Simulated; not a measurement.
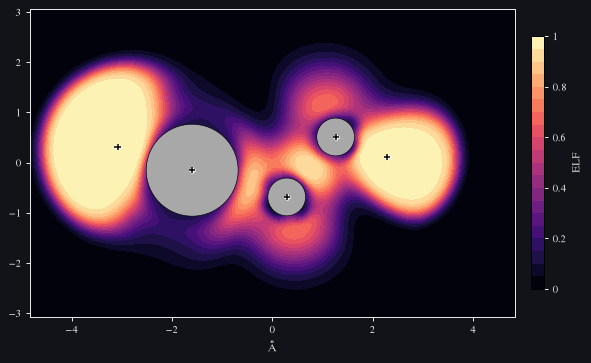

The electron localisation function on a plane through atoms (crosses mark nuclei in the plane; grey discs cover the cores).

Level of theory: isolated molecule in a Gaussian basis; Kohn-Sham density functional theory, functional PBE0.

Candidates:
A. C₃H₇KO
B. C₃H₂Zn
C. C₂H₆Ga (charge +1)

Q: Which system is this?

A: Candidate C: C₂H₆Ga on the plane of atoms C2, C1 and H4, which holds C, Ga and H. C–C (1.54 Å): the ELF peaks at about 0.95 between the atoms (a covalent bond). C–Ga (1.96 Å): the ELF peaks at about 0.85 in the valence shell of C, 0.7 Å from its nucleus, and is about 0.60 at the midpoint.

Timing: 3 timed runs behind this (inputs of 6 to 12 atoms) needed 5.4 to 11 s of wall time each, on 1 to 2 threads of Arm Neoverse V2. The hosts were shared, so the times are rough. The program was a development build.
